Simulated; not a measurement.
**linear In chain: one bond drawn out**

Aim: how does the conductance of a linear In chain fall as one bond is opened?

Calculated with an electronic-structure code; DFT LDA, plane waves, PAW; relaxation of a chain's period, in the first sound run; inputs show where later runs differ.

### Step 1. Starting point

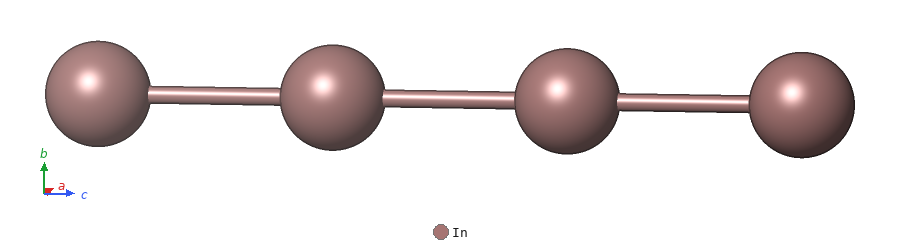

The cell as given, from the side, with the c axis across the page (indium brown). 1×1×3 cells are drawn. Some periodic images of atoms are drawn too.

The cell holds 1 atom: 1 In. Its edges and angles: a = 7.500 Å, b = 7.500 Å, c = 2.641 Å, α = 90.0°, β = 90.0°, γ = 90.0°. Vacuum lies along a and b. The structure's axis is c.

### Step 2. Relaxation of atoms and period

Band widths follow the bond lengths, so the chain is relaxed first. The atoms and the third cell vector are free; the box across stays fixed as vacuum. Moments are seeded so that a magnetic state can form if it lies lower. A Fermi-Dirac smearing is set since the result may be a metal. The pressure printed is a third of the stress's trace over the whole box, vacuum included; only the stress along the axis is relaxed.

Input file input.yaml:

```yaml
crystal:
  lattice:
    - [7.5, 0.0, 0.0]
    - [0.0, 7.5, 0.0]
    - [0.0, 0.0, 2.6412]
  atoms:
    - { symbol: In, position: [0.5, 0.5, 0.0], spin: 0.5 }
magnetization:
  spin_polarized: true
kpoints:
  mp_grid: { grid: [1, 1, 31] }
scf:
  occupations: { method: fermi_dirac, width: 0.05 }
hamiltonian:
  xc: lda
relax:
  cell: { fix: [a, b, alpha, beta, gamma] }
  max_steps: 60
```

On the command line:

```console
dft run input.yaml --threads 4 --pin off --max-ram 8192MiB --backend cpu --events-out ev --progress --plain --runs-dir out
```

Numbers of over 12 decimals in the logs are rounded to 6 here.

Log:

```text
Engine: dft, x86_64-unknown-linux-gnu
Pseudopotentials: kind: paw
Pseudopotential: In, paw, valence charge 13, recommended cutoff 420 eV (normal), In.paw
Functional definition: SPW92
  exchange = slater_x
  correlation = pw_c
Crystal: 1 atoms, lattice volume = 148.567 Å³
Basis set: ecut = 420 eV, 2929 PW (Γ)
Bands: 11, of which v1, the nominal top of the filled ones, is band 7 counted from 1 (6 counted from 0)
Symmetry: 16 space group operations
Space group: P4/mmm (ITA 123), of the structure as read, at distance tolerance 5.3e-5 Å
Magnetic group: BNS 123.339 (UNI 999), of the structure as read, at distance tolerance 5.3e-5 Å
k-points: 16 of 31
Non-local potential: In, projectors of the file, l = 0: 2, l = 1: 2, l = 2: 2, l = 3: 2
PAW form: soft (Blöchl's): semilocal exchange-correlation on the pseudo side does not see the compensation charge
PAW frozen core: In, regenerated for the run's functional, and the local potential with it (the file was generated under x = pbe(κ = 0.804, μ = 0.219515), c = pbe(β = 0.066725))
PAW one-centre angular grid: In, 590 points (default); XC on 64 Gauss nodes
Initial density: superposition of atomic densities (neutral atoms: chi_scale 0, normalization atom)
Starting moments: Σ|m| = 0.5 μB on 1 of 1 site
Initial wavefunctions: pseudopotential atomic-orbital guess
Functional: x = slater, c = lda
iter 1 solved again at ethr=1.74e-3 eV; its pass at ethr=3.10e-3 eV (dr2=2.27e-1 eV) is discarded
SCF iter   1: F=—  HF=-5455.635158 eV  |F-HF|=—  |Δ(HF+E_count)|=         —  Δρ=1.29e-2 (↑1.29e-2 ↓9.57e-3)  dr2=2.31e-1  dr2_m=1.41e-1  M=0.078 μB ∫|m|=0.078 μB  β_m=0.30  ethr=1.74e-3  ⟨swp⟩=1.0  Hψ=2918  notcnv=0
preconditioner: auto → LDOS  [metal: Δε(μ)=0.087 eV  Ē_g=16.132 eV  σ=0.050 eV  W_gap=0.39  n_scr=12 (ndim 8)  ℏωp=11.0 eV  f_vac=0.601  D(μ)=1.57/eV (n_scr^D=8)]
spin=Collinear: LDOS preconditioning applied to the charge; magnetization (m = ρ↑ − ρ↓) channel mixes plain (no charge-response kernel on spin).
SCF iter   2: F=—  HF=-5455.594753 eV  |F-HF|=—  |Δ(HF+E_count)|=   4.04e-2  Δρ=8.39e-3 (↑8.39e-3 ↓7.38e-3)  dr2=1.09e-1  dr2_m=7.10e-2  M=0.061 μB ∫|m|=0.061 μB  β_m=0.30  ethr=1.74e-3  ⟨swp⟩=1.4  Hψ=364  notcnv=0
SCF iter   3: F=—  HF=-5455.566938 eV  |F-HF|=—  |Δ(HF+E_count)|=   2.78e-2  Δρ=6.11e-3 (↑4.32e-3 ↓6.11e-3)  dr2=1.67e-2  dr2_m=3.58e-2  M=0.049 μB ∫|m|=0.049 μB  β_m=0.30  ethr=8.35e-4  ⟨swp⟩=2.6  Hψ=719  notcnv=0
SCF iter   4: F=—  HF=-5455.567647 eV  |F-HF|=—  |Δ(HF+E_count)|=   7.08e-4  Δρ=4.05e-3 (↑4.05e-3 ↓3.30e-3)  dr2=3.63e-3  dr2_m=1.80e-2  M=0.040 μB ∫|m|=0.040 μB  β_m=0.30  ethr=1.28e-4  ⟨swp⟩=2.3  Hψ=720  notcnv=0
SCF iter   5: F=—  HF=-5455.568865 eV  |F-HF|=—  |Δ(HF+E_count)|=   1.22e-3  Δρ=2.67e-3 (↑2.67e-3 ↓2.55e-3)  dr2=1.39e-3  dr2_m=9.07e-3  M=0.033 μB ∫|m|=0.033 μB  β_m=0.30  ethr=2.79e-5  ⟨swp⟩=2.2  Hψ=554  notcnv=0
SCF iter   6: F=—  HF=-5455.569752 eV  |F-HF|=—  |Δ(HF+E_count)|=   8.86e-4  Δρ=1.84e-3 (↑1.84e-3 ↓1.83e-3)  dr2=5.34e-5  dr2_m=4.57e-3  M=0.027 μB ∫|m|=0.027 μB  β_m=0.30  ethr=1.07e-5  ⟨swp⟩=2.1  Hψ=407  notcnv=0
SCF iter   7: F=—  HF=-5455.570328 eV  |F-HF|=—  |Δ(HF+E_count)|=   5.76e-4  Δρ=1.30e-3 (↑1.30e-3 ↓1.30e-3)  dr2=2.16e-5  dr2_m=2.31e-3  M=0.023 μB ∫|m|=0.023 μB  β_m=0.30  ethr=4.11e-7  ⟨swp⟩=1.5  Hψ=384  notcnv=0
Mixer restart at iter 7: flushing history
spin-set hold released at iteration 7 (site moments contracting): the magnetisation degrees of freedom join the quasi-Newton model from the next iteration; the mixer history was flushed
SCF iter   8: F=—  HF=-5455.570623 eV  |F-HF|=—  |Δ(HF+E_count)|=   2.95e-4  Δρ=9.28e-4 (↑9.28e-4 ↓9.27e-4)  dr2=1.24e-5  dr2_m=1.17e-3  M=0.019 μB ∫|m|=0.019 μB  β_m=0.65  ethr=1.66e-7  ⟨swp⟩=1.1  Hψ=360  notcnv=0
SCF iter   9: F=—  HF=-5455.570991 eV  |F-HF|=—  |Δ(HF+E_count)|=   3.69e-4  Δρ=4.87e-5 (↑4.31e-5 ↓4.87e-5)  dr2=5.06e-7  dr2_m=2.81e-6  M=0.007 μB ∫|m|=0.007 μB  β_m=0.82  ethr=9.56e-8  ⟨swp⟩=2.8  Hψ=556  notcnv=0
SCF iter  10: F=—  HF=-5455.571004 eV  |F-HF|=—  |Δ(HF+E_count)|=   1.33e-5  Δρ=2.75e-5 (↑2.43e-5 ↓2.75e-5)  dr2=1.16e-7  dr2_m=9.06e-7  M=0.004 μB ∫|m|=0.004 μB  β_m=0.91  ethr=7.69e-10  ⟨swp⟩=5.0  Hψ=1163  notcnv=0
SCF iter  11: F=—  HF=-5455.571011 eV  |F-HF|=—  |Δ(HF+E_count)|=   6.29e-6  Δρ=3.38e-6 (↑3.38e-6 ↓2.89e-6)  dr2=2.95e-8  dr2_m=3.67e-9  M=0.000 μB ∫|m|=0.000 μB  β_m=0.84  ethr=7.69e-10  ⟨swp⟩=5.0  Hψ=1168  notcnv=0
SCF iter  12: F=—  HF=-5455.571011 eV  |F-HF|=—  |Δ(HF+E_count)|=   1.52e-8  Δρ=1.09e-6 (↑9.84e-7 ↓1.09e-6)  dr2=4.57e-9  dr2_m=1.67e-10  M=0.000 μB ∫|m|=0.000 μB  β_m=0.78  ethr=2.27e-10  ⟨swp⟩=3.8  Hψ=942  notcnv=0
SCF iter  13: F=—  HF=-5455.571011 eV  |F-HF|=—  |Δ(HF+E_count)|=  9.09e-12  Δρ=2.62e-7 (↑2.62e-7 ↓2.41e-7)  dr2=2.81e-10  dr2_m=2.32e-11  M=0.000 μB ∫|m|=0.000 μB  β_m=0.89  ethr=3.51e-11  ⟨swp⟩=3.0  Hψ=898  notcnv=0
SCF iter  14: F=-5455.571011 eV  HF=-5455.571011 eV  |F-HF|=5.46e-12  |Δ(HF+E_count)|=  1.92e-10  Δρ=5.12e-8 (↑5.12e-8 ↓4.39e-8)  dr2=1.24e-11  dr2_m=1.27e-12  M=0.000 μB ∫|m|=0.000 μB  ethr=2.16e-12  ⟨swp⟩=2.4  Hψ=703  notcnv=0
WARN: the starting moments were not kept: the SCF closed with an absolute magnetisation of 4.6e-6 μB, where they sum to 0.5 μB in size (1 site). That is at most 0.1 of that sum. Measured as dr2_m measures the in/out step, that magnetisation stands 1.2e-12 eV from none, at or under the dr2_threshold of 1.0e-7 eV: it is no larger than a step whose dr2_m would equal this threshold. The system may hold no moment; this SC [...]
SCF 1 converged in 14 iterations: F = -5455.571011 eV  dr2 = 1.24e-11
  greatest PAW one-centre occupation: 0.983 electrons in one spin orbital (limit 2), on the In atom at site 0 (counted from 0), in its partial waves of l = 2
relax step   1: F+E_penalty+E_count = -5455.57101065 eV  Δ(F+E_penalty+E_count) = +0.000e0 eV  max|allowed force component| = 0.000e0 eV/Å  Δτ_max = 0.0000 Å  P = +0.378 GPa  Ω = 148.567 Å³  fix = [a, b, alpha, beta, gamma]  reactions: a +0.194, b +0.194 GPa  (14 SCF iters, dr2 threshold 1.00e-7 eV, accepted)
Crystal: 1 atoms, lattice volume = 150.504 Å³
Basis set: ecut = 420 eV, 3009 PW (Γ)
Initial density: handed on by an earlier stage of this run
Starting moments: Σ|m| = 0.5 μB on 1 of 1 site; this step starts from the density that it was given
Initial wavefunctions: those handed on with the density
iter 1 solved again at ethr=4.44e-6 eV; its pass at ethr=3.10e-3 eV (dr2=5.77e-4 eV) is discarded
[...]
preconditioner: auto → none  [insulator: Δε(μ)=0.182 eV  Ē_g=16.031 eV  σ=0.050 eV  W_gap=0.70  n_scr=12 (ndim 8)  ℏωp=10.9 eV  f_vac=0.629  D(μ)=1.50/eV (n_scr^D=8)  ε∞_Penn≈1.5]
SCF iter   2: F=—  HF=-5455.576301 eV  |F-HF|=—  |Δ(HF+E_count)|=   5.09e-6  Δρ=4.02e-5 (↑4.02e-5 ↓3.57e-5)  dr2=7.37e-6  dr2_m=4.49e-7  M=-0.000 μB ∫|m|=0.000 μB  β_m=0.51  ethr=6.22e-8  ⟨swp⟩=2.4  Hψ=563  notcnv=0
SCF iter   3: F=—  HF=-5455.576299 eV  |F-HF|=—  |Δ(HF+E_count)|=   1.90e-6  Δρ=8.04e-6 (↑8.04e-6 ↓5.49e-6)  dr2=8.14e-8  dr2_m=2.42e-8  M=-0.000 μB ∫|m|=0.000 μB  β_m=0.57  ethr=3.21e-8  ⟨swp⟩=2.2  Hψ=560  notcnv=0
iter 4 did not close the SCF: its close was put off for a magnetic moment that had not settled (scf_convergence_deferred on its scf_iter line)
SCF iter   4: F=-5455.576299 eV  HF=-5455.576299 eV  |F-HF|=2.18e-9  |Δ(HF+E_count)|=   2.21e-8  Δρ=2.37e-6 (↑2.37e-6 ↓1.81e-6)  dr2=6.17e-9  dr2_m=2.36e-9  M=-0.000 μB ∫|m|=0.000 μB  β_m=0.62  ethr=2.08e-10  ⟨swp⟩=4.0  Hψ=1060  notcnv=0
iter 5 did not close the SCF: its close was put off for a magnetic moment that had not settled (scf_convergence_deferred on its scf_iter line)
SCF iter   5: F=-5455.576299 eV  HF=-5455.576299 eV  |F-HF|=4.68e-10  |Δ(HF+E_count)|=   3.46e-9  Δρ=3.80e-7 (↑3.80e-7 ↓3.80e-7)  dr2=2.75e-11  dr2_m=1.89e-10  M=-0.000 μB ∫|m|=0.000 μB  β_m=0.81  ethr=2.68e-11  ⟨swp⟩=1.5  Hψ=1068  notcnv=0
iter 6 did not close the SCF: its close was put off for a magnetic moment that had not settled (scf_convergence_deferred on its scf_iter line)
SCF iter   6: F=-5455.576299 eV  HF=-5455.576299 eV  |F-HF|=1.06e-10  |Δ(HF+E_count)|=  7.29e-10  Δρ=1.54e-7 (↑1.54e-7 ↓1.51e-7)  dr2=4.10e-13  dr2_m=3.22e-11  M=-0.000 μB ∫|m|=0.000 μB  β_m=0.90  ethr=1.00e-12  ⟨swp⟩=1.0  Hψ=1037  notcnv=0
SCF iter   7: F=-5455.576299 eV  HF=-5455.576299 eV  |F-HF|=1.09e-11  |Δ(HF+E_count)|=  2.03e-10  Δρ=4.86e-8 (↑4.75e-8 ↓4.86e-8)  dr2=2.09e-13  dr2_m=3.10e-12  M=-0.000 μB ∫|m|=0.000 μB  ethr=1.00e-12  ⟨swp⟩=1.0  Hψ=952  notcnv=0
the starting moments were not kept: the SCF closed with an absolute magnetisation of 8.8e-6 μB, where they sum to 0.5 μB in size (1 site). That is at most 0.1 of that sum. Measured as dr2_m measures the in/out step, that magnetisation stands 4.1e-12 eV from none, at or under the dr2_threshold of 4.8e-8 eV: it is no larger than a step whose dr2_m would equal this threshold.
SCF 3 converged in 7 iterations: F = -5455.576299 eV  dr2 = 2.09e-13
relax step   3: F+E_penalty+E_count = -5455.57629930 eV  Δ(F+E_penalty+E_count) = -2.326e-4 eV  max|allowed force component| = 0.000e0 eV/Å  Δτ_max = 0.0000 Å  P = +0.144 GPa  Ω = 150.945 Å³  energy of the carried Pulay correction = -7.903e-5 eV  fix = [a, b, alpha, beta, gamma]  reactions: a +0.193, b +0.193 GPa  (7 SCF iters, dr2 threshold 4.77e-8 eV, accepted)
Initial wavefunctions: pseudopotential atomic-orbital guess (no wavefunctions were taken with the density)
iter 1 solved again at ethr=3.78e-7 eV; its pass at ethr=3.10e-3 eV (dr2=4.91e-5 eV) is discarded
SCF iter   1: F=—  HF=-5455.576374 eV  |F-HF|=—  |Δ(HF+E_count)|=         —  Δρ=6.09e-6 (↑6.08e-6 ↓6.09e-6)  dr2=4.03e-8  dr2_m=3.37e-12  M=-0.000 μB ∫|m|=0.000 μB  β_m=0.30  ethr=3.78e-7  ⟨swp⟩=3.2  Hψ=3448  notcnv=0
eigensolver tolerance schedule: the retry pair's looser diagonalisation over-reported the residual by 1219.10 of it (diagonalisation noise at 0.17 of the residual, at the tolerance the schedule requests for it); recorded, not acted on — ethr = c·dr2/N_el stays at c = 1.0e-1
preconditioner: auto → none  [insulator: Δε(μ)=0.183 eV  Ē_g=16.030 eV  σ=0.050 eV  W_gap=0.70  n_scr=12 (ndim 8)  ℏωp=10.9 eV  f_vac=0.629  D(μ)=1.50/eV (n_scr^D=8)  ε∞_Penn≈1.5]
SCF iter   2: F=—  HF=-5455.576374 eV  |F-HF|=—  |Δ(HF+E_count)|=   3.45e-7  Δρ=4.07e-6 (↑4.06e-6 ↓4.07e-6)  dr2=1.62e-8  dr2_m=2.26e-12  M=-0.000 μB ∫|m|=0.000 μB  β_m=0.54  ethr=3.10e-10  ⟨swp⟩=2.4  Hψ=569  notcnv=0
SCF iter   3: F=—  HF=-5455.576375 eV  |F-HF|=—  |Δ(HF+E_count)|=   4.88e-7  Δρ=6.67e-7 (↑6.63e-7 ↓6.67e-7)  dr2=3.88e-10  dr2_m=7.90e-13  M=-0.000 μB ∫|m|=0.000 μB  β_m=0.57  ethr=1.24e-10  ⟨swp⟩=2.0  Hψ=568  notcnv=0
SCF iter   4: F=-5455.576375 eV  HF=-5455.576375 eV  |F-HF|=9.37e-11  |Δ(HF+E_count)|=   1.75e-8  Δρ=6.07e-8 (↑5.60e-8 ↓6.07e-8)  dr2=4.78e-12  dr2_m=3.23e-13  M=-0.000 μB ∫|m|=0.000 μB  ethr=1.00e-12  ⟨swp⟩=4.5  Hψ=1638  notcnv=0
the starting moments were not kept: the SCF closed with an absolute magnetisation of 2.8e-6 μB, where they sum to 0.5 μB in size (1 site). That is at most 0.1 of that sum. Measured as dr2_m measures the in/out step, that magnetisation stands 4.2e-13 eV from none, at or under the dr2_threshold of 1.0e-11 eV: it is no larger than a step whose dr2_m would equal this threshold.
SCF 4 converged in 4 iterations: F = -5455.576375 eV  dr2 = 4.78e-12
relax step   4: F+E_penalty+E_count = -5455.57637468 eV  Δ(F+E_penalty+E_count) = -7.538e-5 eV  max|allowed force component| = 0.000e0 eV/Å  Δτ_max = 0.0000 Å  P = +0.144 GPa  Ω = 150.945 Å³  fix = [a, b, alpha, beta, gamma]  reactions: a +0.193, b +0.193 GPa  stress off target by 4.53e-2 GPa on what of the cell is left free  SCF on the basis re-selected at this cell (its energy is not comparable with the rows above)  (4 SCF iters)
basis re-selected at this cell: Δ(F+E_penalty+E_count) = -7.538e-5 eV, ΔP = -0.000 GPa vs the last step (what re-selecting the basis moved, of the pressure what is left beyond the Pulay correction that the steps carried, after the strain that the cell walked since its last selection, with what the two solves' SCF thresholds leave and, on support functions, any second-order correction that the steps lacked; it is no measure of the basis error at this ecutwfc). This SCF's stress stands 4.53e-2 GPa from its target on what of the cell is left free (relax.cell.stress_tol is 5.00e-2 GPa) and its largest allowed force component is 0.00e0 eV/Å (relax.f_tol is 1.00e-2 eV/Å): [rest of the remark cut]
SCF converged after 4 iterations
Magnetization: -0.0000 μB (6.5000 up, 6.5000 down)
Absolute magnetization: 0.0000 μB (∫|ρ↑−ρ↓|, with the PAW one-centre terms)
Spin contamination: 0.0000 ħ² per cell (⟨S²⟩ above its minimum at these occupations)
Per-site moments (μB) at R_I (Å): [(-4.779738889935614e-7, 1.106932)]
Free energy (F): -5455.576375 eV
Harris-Foulkes:  -5455.576375 eV  (|F-HF|=9.37e-11)
Internal energy: -5455.563033 eV  (E = F + TS)
E sigma→0 (E₀):  -5455.569704 eV
Entropy (-TS):   -0.013342 eV (-13.342 meV/atom)
Fermi energy:    -1.482452 eV
--- Per-component energies (eV) ---
  E_band       = -177.551699
  E_kinetic    = 241.640469
  E_local      = -2569.760668  (includes V_loc(G=0)·N_el)
  E_nonlocal   = 368.854603
  E_hartree    = 1089.953087
  E_xc         = -212.691619
  E_vxc        = -99.750660  (∫ρ·V_xc dr)
  E_paw        = -4012.302068  (= ΣΔE_a)
  E_vpaw       = -298.441659  (= ΣTr[D̂ρ^β])
  E_aug_tail   = 0.000025  (compensation charges beyond the density's cutoff)
  E_ewald      = -361.541400
  E_core_change = 0.284536  (= ΣΔE_core)
  E_smearing   = -0.013342  (= −TS)
  E_closure    = -0.000000  (closes the sum)
  Σ components = -5455.576375   (vs F -5455.576375, Δ=0.00e0)
--- Forces (eV/Å), atoms counted from 1 ---
  atom   1  In    -0.00000000    -0.00000000     0.00000000
  max |Σ_I F_I| component: 1.26e-29 eV/Å
--- Stress (GPa, compression-positive) ---
        0.193182       0.000000       0.000000
        0.000000       0.193182       0.000000
        0.000000       0.000000       0.045329
  P = ⅓ Tr σ = 0.1439 GPa (1.439 kbar)
--- Relaxed structure (3 steps of the walk, 3 accepted, 1 SCFs on fresh bases) ---
  F+E_penalty+E_count = -5455.57637468 eV   max|allowed force component| = 0.000e0 eV/Å   (the final SCF, on the basis selected at the relaxed cell)
  cell:  # Å, volume = 150.9453 Å³
    - [7.5, 0.0, 0.0]
    - [0.0, 7.5, 0.0]
    - [0.0, 0.0, 2.683472]
  atoms:
    - { symbol: In, position: [0.5, 0.5, 0.0] }
```

Run time: 6.7 s. Hardware: 4 threads of AMD EPYC 7R43, shared host; peak memory 0.43 GiB.

The steps of the relaxation:

| step | energy less that of the first step (eV) | largest force component (eV/Å) | pressure (GPa) | volume (Å³) |
| --- | --- | --- | --- | --- |
| 1 | 0.0000 | 0.0000 | 0.38 | 148.57 |
| 2 | -0.0051 | 0.0000 | 0.18 | 150.50 |
| 3 | -0.0053 | 0.0000 | 0.14 | 150.95 |
| 4* | -0.0054 | 0.0000 | 0.14 | 150.95 |

Relaxation steps marked * repeat the geometry before them on a plane-wave basis chosen anew for their cell, so energy and pressure can jump there.

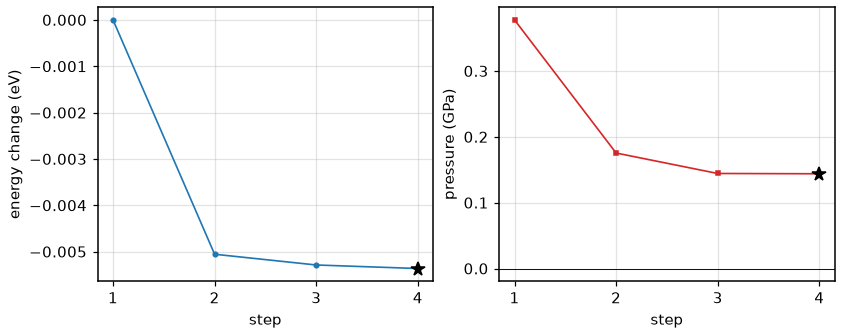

Energy and pressure along the relaxation. Stars mark steps on a basis chosen anew.

| cell as run | before | after | change |
| --- | --- | --- | --- |
| c (Å) | 2.641 | 2.683 | +1.6 % |

Final coordinates:

```
In
1.0
     7.50000    0.00000    0.00000
     0.00000    7.50000    0.00000
     0.00000    0.00000    2.68347
In
1
Cartesian
  3.7500 3.7500 0.0000
```

Numbers from this step:

* energy at zero smearing: -5455.5697 eV
* cell length along the wire: 2.683 Å

The cell's length comes to 2.683 Å with no moment.

(Part 1 of 4 ends here.)

[Logs are printed without paths, hosts, clocks, repeated set-up lines and the standing remarks that a program may print on its own settings, such as how far it seeks lower states.]

[Hosts, paths, dates, database ids (printed as entryN), source tags and the programs' standing remarks are cut or masked in the printed files.]
